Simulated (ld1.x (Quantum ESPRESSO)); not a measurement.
# Nitrogen: generating and testing an ultrasoft potential

Do these settings give a usable potential? It is generated, then checked for transferability, scattering, ghosts and hardness.

Program: ld1.x (Quantum ESPRESSO) 7.5. Reference atom: LDA (PZ), scalar-relativistic, spherical and spin-unpolarised. All values are calculated.

## 1. The atom and the settings

The settings as typed:

| Quantity | Value |
| --- | --- |
| element | nitrogen (N, Z = 7) |
| type | ultrasoft |
| frozen core | [He] |
| valence charge | 5 |
| reference configuration | 2s2 2p1 (charge +2) |
| partial waves | 2s (bound): rcut 0.65, rcutus 0.75 bohr; 2s channel at -2.85 Ry: rcut 0.65, rcutus 0.75 bohr; 2p (bound): rcut 1.80, rcutus 2.25 bohr; 2p channel at -1.45 Ry: rcut 1.80, rcutus 2.25 bohr |
| local potential | all-electron potential smoothed inside 1.35 bohr (lloc = -2) |
| core correction | not asked for |
| augmentation charge | PSQ, inside the norm-conserving radii |

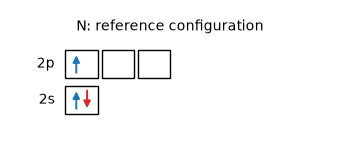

The outer shells as boxes. The arrows follow Hund's rule for the drawing; the calculation itself is spin-unpolarised.

An earlier all-electron run gives the scale for the radii.

All-electron outer shells of the reference configuration (LDA (PZ), scalar-relativistic, ld1.x):

```csv
shell,level (eV),outermost node (bohr),outermost maximum (bohr)
2s,-48.89,0.32,0.96
2p,-37.62,–,0.85
3d,-7.98,–,3.02
4f,-3.52,–,7.42
```

## 2. Generation

N.in

```
 &input
   title='N', zed=7., rel=1, dft='PZ', iswitch=3,
   config='[He] 2s2 2p1',
   nld=2, rlderiv=2.45, eminld=-6.0, emaxld=5.0, deld=0.02
 /
 &inputp
   pseudotype=3, tm=.true., lloc=-2, rcloc=1.35,
   nlcc=.false.,
   which_augfun='PSQ', rmatch_augfun_nc=.true.,
   file_pseudopw='N.UPF', file_wfcaegen='ae.wfc', file_wfcncgen='nc.wfc', file_beta='beta', file_chi='chi', file_wfcusgen='us.wfc'
 /
4
2S  1  0   2.00   0.00  0.65  0.75  0.0
2S  1  0   0.00  -2.85  0.65  0.75  0.0
2P  2  1   1.00   0.00  1.80  2.25  0.0
2P  2  1   0.00  -1.45  1.80  2.25  0.0
 &test
   configts(1)='2s2 2p1'
 /
```

Run with:

```sh
$ ld1.x < N.in > N.out
```

What the program wrote to N.out (without the banner and most projector matrices):

```text
     Program LD1 v.7.5
     --------------------------- All-electron run ----------------------------

     N
     scalar relativistic calculation

     atomic number is  7.00
     dft =PZ   lsd =0 sic =0 latt =0  beta=0.20 tr2=1.0E-14
     Exchange-correlation= PZ
                           (   1   1   0   0   0   0   0)
     mesh =1085 r(mesh) =  99.89202 a.u. xmin = -7.00 dx = 0.01250
     1 Ry =  13.60569312 eV, c = 137.03599908

     n l     nl                  e(Ry)          e(Ha)          e(eV)
     1 0     1S 1( 2.00)       -30.9161       -15.4581      -420.6352
     2 0     2S 1( 2.00)        -3.5936        -1.7968       -48.8932
     2 1     2P 1( 1.00)        -2.7647        -1.3824       -37.6157

     final scf error:  7.2E-15 reached in  28 iterations

     Etot =    -104.969172 Ry,     -52.484586 Ha,   -1428.178337 eV

     Ekin =     104.623826 Ry,      52.311913 Ha,    1423.479675 eV
     Encl =    -235.584813 Ry,    -117.792407 Ha,   -3205.294671 eV
     Eh   =      36.550515 Ry,      18.275258 Ha,     497.295091 eV
     Exc  =     -10.558700 Ry,      -5.279350 Ha,    -143.658432 eV

     normalization and overlap integrals

     s(1S/1S) =  1.000000  <r> =   0.2309  <r2> =    0.0721  r(max) =   0.1483
     s(2S/2S) =  1.000000  <r> =   1.1763  <r2> =    1.6392  r(max) =   0.9551
     s(2P/2P) =  1.000000  <r> =   1.1355  <r2> =    1.5975  r(max) =   0.8535

     ------------------------ End of All-electron run ------------------------

     --------------------- Generating US pseudopotential ---------------------

      Generating local potential from pseudized AE potential:
      Matching radius rcloc =   1.3500
      Enforcing V''(0)=0 (lloc=-2)

      Local pseudo, rcloc= 1.355 Estimated cut-off energy=    16.03 Ry
      Wfc-us  2S rcutus= 0.744  Estimated cut-off energy=    74.99 Ry
      Wfc-us  2S rcutus= 0.744  Estimated cut-off energy=    75.93 Ry
      Wfc-us  2P rcutus= 2.235  Estimated cut-off energy=    16.92 Ry
      Wfc-us  2P rcutus= 2.235  Estimated cut-off energy=    32.18 Ry

     Q pseudized with Bessel functions
     Expected ecutrho=     704.6251 due to l1=  0   l2=  1

     ------------------- End of pseudopotential generation -------------------

     [... the all-electron block is printed once more ...]


     Computing logarithmic derivative in   2.45434
     Computing logarithmic derivative in   2.45434
     Computing the partial wave expansion
     R is outside the sphere for l=    0 j= 0.00
     R is outside the sphere for l=    0 j= 0.00
     R is outside the sphere for l=    1 j= 0.00
     R is outside the sphere for l=    1 j= 0.00

     ---------------------- Testing the pseudopotential ----------------------

     N
     scalar relativistic calculation

     atomic number is  7.00   valence charge is  5.00
     dft =PZ   lsd =0 sic =0 latt =0  beta=0.20 tr2=1.0E-14
     mesh =1085 r(mesh) =  99.89202 xmin = -7.00 dx = 0.01250

     n l     nl             e AE (Ry)        e PS (Ry)    De AE-PS (Ry)
     1 0     2S   1( 2.00)       -3.59359       -3.59359        0.00001
     2 1     2P   1( 1.00)       -2.76470       -2.76470       -0.00000

     eps = 2.9E-15  iter =  3

     Etot =    -104.969172 Ry,     -52.484586 Ha,   -1428.178337 eV
     Etotps =   -16.136129 Ry,      -8.068064 Ha,    -219.543218 eV

     Ekin =       4.468916 Ry,       2.234458 Ha,      60.802704 eV
     Encl =     -26.105300 Ry,     -13.052650 Ha,    -355.180699 eV
     Ehrt =       6.989503 Ry,       3.494751 Ha,      95.097028 eV
     Ecxc =      -2.614662 Ry,      -1.307331 Ha,     -35.574294 eV
     Epseu=       1.125414 Ry,       0.562707 Ha,      15.312042 eV

     ---------------------- End of pseudopotential test ----------------------
```

Wall time 1.1 s (1 thread, shared host). (Generation and the later configuration tests together.)

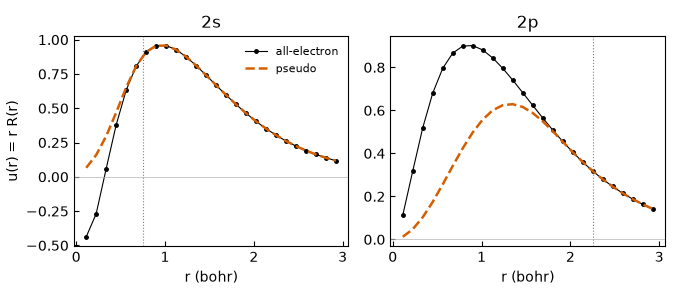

All-electron and pseudo partial waves (2s, 2p), with the matching radii dotted. The curves join 26 sampled radii.

## 3. Configuration tests

N.test.in

```
 &input
   title='N', zed=7., rel=1, dft='PZ', iswitch=2,
   config='[He] 2s2 2p1'
 /
 &test
   file_pseudo='N.UPF', nconf=10,
   configts(1)='2s2 2p1',
   configts(2)='2s2 2p3',
   configts(3)='2s2 2p2',
   configts(4)='2s2 2p0',
   configts(5)='2s0 2p5',
   configts(6)='2s1 2p4',
   configts(7)='2s1 2p0',
   configts(8)='2s2 2p2.5',
   configts(9)='2s2 2p1', lsdts(9)=1,
   configts(10)='2s2 2p3', lsdts(10)=1
 /
```

Run with:

```sh
$ ld1.x < N.test.in > N.test.out
```

N.test.out, the pseudopotential blocks, each with the warnings that came before it:

```text
     ---------------------- Testing the pseudopotential ----------------------

     N
     scalar relativistic calculation

     atomic number is  7.00   valence charge is  5.00
     dft =PZ   lsd =0 sic =0 latt =0  beta=0.20 tr2=1.0E-14
     mesh =1085 r(mesh) =  99.89202 xmin = -7.00 dx = 0.01250

     n l     nl             e AE (Ry)        e PS (Ry)    De AE-PS (Ry)
     1 0     2S   1( 2.00)       -3.59359       -3.59359        0.00001
     2 1     2P   1( 1.00)       -2.76470       -2.76470       -0.00000

     eps = 2.9E-15  iter =  3

     Etot =    -104.969172 Ry,     -52.484586 Ha,   -1428.178337 eV
     Etotps =   -16.136129 Ry,      -8.068064 Ha,    -219.543218 eV

     Ekin =       4.468916 Ry,       2.234458 Ha,      60.802704 eV
     Encl =     -26.105300 Ry,     -13.052650 Ha,    -355.180699 eV
     Ehrt =       6.989503 Ry,       3.494751 Ha,      95.097028 eV
     Ecxc =      -2.614662 Ry,      -1.307331 Ha,     -35.574294 eV
     Epseu=       1.125414 Ry,       0.562707 Ha,      15.312042 eV

     ---------------------- End of pseudopotential test ----------------------

     BEWARE! Errors in PS-KS equations
     Warning: n=1, l=0 expected 0 nodes, found 1
     Warning: n=2, l=1 expected 0 nodes, found 1
     ---------------------- Testing the pseudopotential ----------------------

     N
     [...]
     n l     nl             e AE (Ry)        e PS (Ry)    De AE-PS (Ry)
     1 0     2S   1( 2.00)       -1.35406       -1.53204        0.17797  !
     2 1     2P   1( 3.00)       -0.53227       -0.53227        0.00000

     eps = 2.7E-21  iter =  6

     Etot =    -108.107674 Ry,     -54.053837 Ha,   -1470.879842 eV
     Etotps =    -4.660890 Ry,      -2.330445 Ha,     -63.414644 eV
     dEtot_ae =      -3.138503 Ry
     dEtot_ps =      11.475239 Ry,   Delta E=     -14.613741 Ry

     [...]
     ---------------------- End of pseudopotential test ----------------------

     BEWARE! Errors in PS-KS equations
     ---------------------- Testing the pseudopotential ----------------------

     N
     [...]
     n l     nl             e AE (Ry)        e PS (Ry)    De AE-PS (Ry)
     1 0     2S   1( 2.00)       -2.37034       -2.39219        0.02185  !
     2 1     2P   1( 2.00)       -1.53000       -1.90346        0.37346  !

     eps = 9.0E-15  iter = 34

     Etot =    -107.098414 Ry,     -53.549207 Ha,   -1457.148159 eV
     Etotps =    -8.591299 Ry,      -4.295650 Ha,    -116.890582 eV
     dEtot_ae =      -2.129243 Ry
     dEtot_ps =       7.544830 Ry,   Delta E=      -9.674072 Ry

     [...]
     ---------------------- End of pseudopotential test ----------------------

     ---------------------- Testing the pseudopotential ----------------------

     N
     [...]
     n l     nl             e AE (Ry)        e PS (Ry)    De AE-PS (Ry)
     1 0     2S   1( 2.00)       -4.98254       -4.96891       -0.01363  !
     2 1     2P   1( 0.00)       -4.19880       -4.16595       -0.03285  !

     eps = 4.9E-15  iter =  5

     Etot =    -101.502629 Ry,     -50.751315 Ha,   -1381.013625 eV
     Etotps =   -12.681658 Ry,      -6.340829 Ha,    -172.542744 eV
     dEtot_ae =       3.466542 Ry
     dEtot_ps =       3.454471 Ry,   Delta E=       0.012071 Ry

     [...]
     ---------------------- End of pseudopotential test ----------------------

     BEWARE! Errors in PS-KS equations
     ---------------------- Testing the pseudopotential ----------------------

     N
     [...]
     n l     nl             e AE (Ry)        e PS (Ry)    De AE-PS (Ry)
     1 0     2S   1( 0.00)       -1.41679       -1.41679        0.00000
     2 1     2P   1( 5.00)       -0.58839       -0.58839        0.00000

     eps = 8.5E-31  iter =  3

     Etot =    -106.457462 Ry,     -53.228731 Ha,   -1448.427552 eV
     Etotps =    -2.941969 Ry,      -1.470985 Ha,     -40.027530 eV
     dEtot_ae =      -1.488290 Ry
     dEtot_ps =      13.194160 Ry,   Delta E=     -14.682450 Ry

     [...]
     ---------------------- End of pseudopotential test ----------------------

     BEWARE! Errors in PS-KS equations
     ---------------------- Testing the pseudopotential ----------------------

     N
     [...]
     n l     nl             e AE (Ry)        e PS (Ry)    De AE-PS (Ry)
     1 0     2S   1( 1.00)       -1.38660       -1.50173        0.11513  !
     2 1     2P   1( 4.00)       -0.56147       -0.56147        0.00000

     eps = 1.3E-27  iter =  6

     Etot =    -107.284219 Ry,     -53.642110 Ha,   -1459.676164 eV
     Etotps =    -3.747620 Ry,      -1.873810 Ha,     -50.988973 eV
     dEtot_ae =      -2.315048 Ry
     dEtot_ps =      12.388509 Ry,   Delta E=     -14.703556 Ry

     [...]
     ---------------------- End of pseudopotential test ----------------------

     ---------------------- Testing the pseudopotential ----------------------

     N
     [...]
     n l     nl             e AE (Ry)        e PS (Ry)    De AE-PS (Ry)
     1 0     2S   1( 1.00)       -6.41074       -6.37321       -0.03753  !
     2 1     2P   1( 0.00)       -5.69430       -5.60520       -0.08910  !

     eps = 2.9E-15  iter =  5

     Etot =     -95.808415 Ry,     -47.904207 Ha,   -1303.539889 eV
     Etotps =    -7.011053 Ry,      -3.505527 Ha,     -95.390237 eV
     dEtot_ae =       9.160757 Ry
     dEtot_ps =       9.125076 Ry,   Delta E=       0.035681 Ry

     [...]
     ---------------------- End of pseudopotential test ----------------------

     BEWARE! Errors in PS-KS equations
     ---------------------- Testing the pseudopotential ----------------------

     N
     [...]
     n l     nl             e AE (Ry)        e PS (Ry)    De AE-PS (Ry)
     1 0     2S   1( 2.00)       -1.83278       -2.23682        0.40404  !
     2 1     2P   1( 2.50)       -0.99843       -0.99843        0.00000

     eps = 5.5E-23  iter =  6

     Etot =    -107.727932 Ry,     -53.863966 Ha,   -1465.713187 eV
     Etotps =    -6.969723 Ry,      -3.484861 Ha,     -94.827906 eV
     dEtot_ae =      -2.758761 Ry
     dEtot_ps =       9.166406 Ry,   Delta E=     -11.925167 Ry

     [...]
     ---------------------- End of pseudopotential test ----------------------

     ---------------------- Testing the pseudopotential ----------------------

     N
     [...]
     n l     nl             e AE (Ry)        e PS (Ry)    De AE-PS (Ry)
     1 0     2S   1( 1.00)       -3.65951       -3.66608        0.00657  !
     2 1     2P   1( 1.00)       -2.83460       -2.84349        0.00889  !
     1 0     2S   2( 1.00)       -3.50414       -3.49243       -0.01171  !
     2 1     2P   2( 0.00)       -2.67018       -2.65309       -0.01709  !

     eps = 3.0E-15  iter =  9

     Etot =    -105.009975 Ry,     -52.504987 Ha,   -1428.733490 eV
     Etotps =   -16.183135 Ry,      -8.091568 Ha,    -220.182770 eV
     dEtot_ae =      -0.040803 Ry
     dEtot_ps =      -0.047006 Ry,   Delta E=       0.006203 Ry

     [...]
     ---------------------- End of pseudopotential test ----------------------

     BEWARE! Errors in PS-KS equations
     ---------------------- Testing the pseudopotential ----------------------

     N
     [...]
     n l     nl             e AE (Ry)        e PS (Ry)    De AE-PS (Ry)
     1 0     2S   1( 1.00)       -1.43912       -1.68227        0.24314  !
     2 1     2P   1( 3.00)       -0.61328       -0.61328        0.00000
     1 0     2S   2( 1.00)       -1.13189       -1.24970        0.11781  !
     2 1     2P   2( 0.00)       -0.32783       -0.32783        0.00000

     eps = 1.2E-25  iter =  6

     Etot =    -108.320250 Ry,     -54.160125 Ha,   -1473.772085 eV
     Etotps =    -4.771810 Ry,      -2.385905 Ha,     -64.923787 eV
     dEtot_ae =      -3.351079 Ry
     dEtot_ps =      11.364319 Ry,   Delta E=     -14.715397 Ry

     [...]
     ---------------------- End of pseudopotential test ----------------------
```

6 tests gave no usable energy difference (2s2 2p3; 2s2 2p2; 2s0 2p5; 2s1 2p4; others).

Energies count from the reference configuration 2s2 2p1; the error is all-electron less pseudo. Spin-polarised rows fill open shells by Hund's rule and count from the unpolarised reference.

```tsv
valence configuration	charge	ΔE all-electron (eV)	error AE − PS (meV)
2s2 2p0	+3	47.165	+164
2s1 2p0	+4	124.638	+485
2s2 2p1 (spin-polarised)	+2	-0.555	+84
```

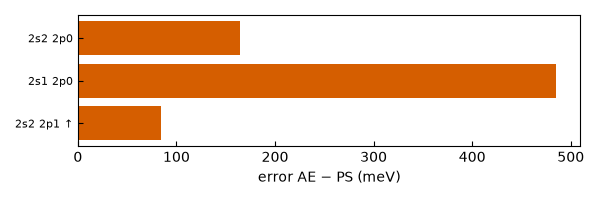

Error of the potential in each test configuration; ↑ marks spin-polarised tests.

## 4. Scattering by logarithmic derivatives

Taken from the files of the generation run. The phase is arctan(r·u′/u) with u = r·R, unwrapped, with energies in Ry. A pole is an energy at which the radial function vanishes at the test radius. The pseudo phase is shifted by a multiple of π to meet the all-electron one at the reference energy. Levels narrower than the energy grid can be missing from the poles. The last column is the largest difference on the grid between −1 and +1 Ry.

| channel | radius (bohr) | reference (Ry) | poles AE | poles PS | window around the reference with phases within 0.05 rad (Ry) | largest difference near zero (rad) |
| --- | --- | --- | --- | --- | --- | --- |
| s | 2.45 | -3.59 | -3.43, 2.92 | -3.43, 2.91 | the whole range | 0.002 |
| p | 2.45 | -2.76 | -2.60, 2.77 | -2.60, 2.15 | below -0.2 | 0.110 |

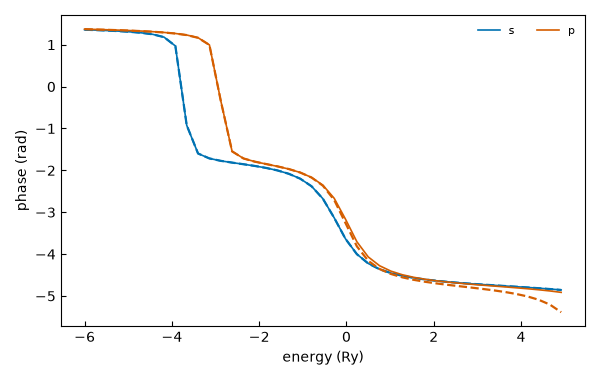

Phases by channel: all-electron solid, pseudo dashed.

## 5. Plane-wave convergence, by spherical Bessel functions

A separate test, outside the generator: the pseudo-atom's Hamiltonian at the reference potential is diagonalised in spherical Bessel functions j_l(qr) that vanish at 20 bohr, with q² up to the cutoff.

All-electron valence levels (Ry): 2s -3.5936, 2p -2.7647. The lowest levels of each channel (Ry) by cutoff; the last column sums, over occupied levels, occupation times the distance from the level at 400 Ry. A positive value at high cutoff is not a bound level.

```
cutoff (Ry)     s #1     p #1     d #1     f #1  Σ f·Δε (mRy)
          8  -3.3003  -2.7301  -0.5695  -0.2579         621.2
         15  -3.3269  -2.7641  -0.5751  -0.2580         534.0
         21  -3.4032  -2.7645  -0.5759  -0.2580         381.1
         35  -3.5238  -2.7647  -0.5760  -0.2580         139.7
         45  -3.5659  -2.7647  -0.5760  -0.2580          55.4
         60  -3.5889  -2.7647  -0.5760  -0.2580           9.4
         80  -3.5930  -2.7647  -0.5760  -0.2580           1.2
         90  -3.5932  -2.7647  -0.5760  -0.2580           0.8
        110  -3.5933  -2.7647  -0.5760  -0.2580           0.7
        400  -3.5936  -2.7647  -0.5760  -0.2580           0.0
```

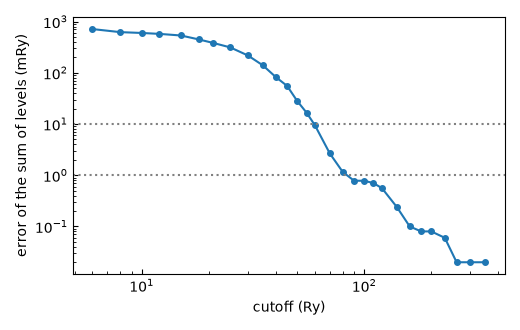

Occupation-weighted error of the valence levels against the cutoff; the dotted lines mark 10 and 1 mRy.

The sum stays within 10 mRy from 60 Ry and within 1 mRy from 90 Ry. The sum leaves out empty levels, which can need more. Ghost test: no level below the all-electron spectrum of its channel (s, p, d, f tested).

## 6. Outcome

| quantity | value |
| --- | --- |
| cutoffs for 10 and 1 mRy, occupied levels | 60 Ry and 90 Ry |
| bound ghosts | none found |
| largest test error (AE − PS), unpolarised tests | +485 meV, for 2s1 2p0 (6 tests unsolved) |
| largest phase difference near zero energy, channels read | 0.110 rad |
| lowest eigenvalue of the overlap (Bessel basis) | 0.142 (p) |
| density cutoff estimated by the generator | 705 Ry |

**Reading.** The worst unpolarised test, 2s1 2p0, is off by 485 meV on 124.6 eV; by total energies transferability rates as poor. Of the tests 6 gave no usable energy difference, which is a warning in itself. It counts as of middling hardness, with 60 Ry needed at the looser tolerance. The slowest occupied level is 2s: taken alone it needs 80 Ry to come within 1 mRy, against 15 Ry for 2p. The Bessel-basis test finds no level below the valence levels. Of the channels read, p scatters worst near zero energy, by up to 0.11 rad. These are tests on the free atom; a crystal test is still owed.
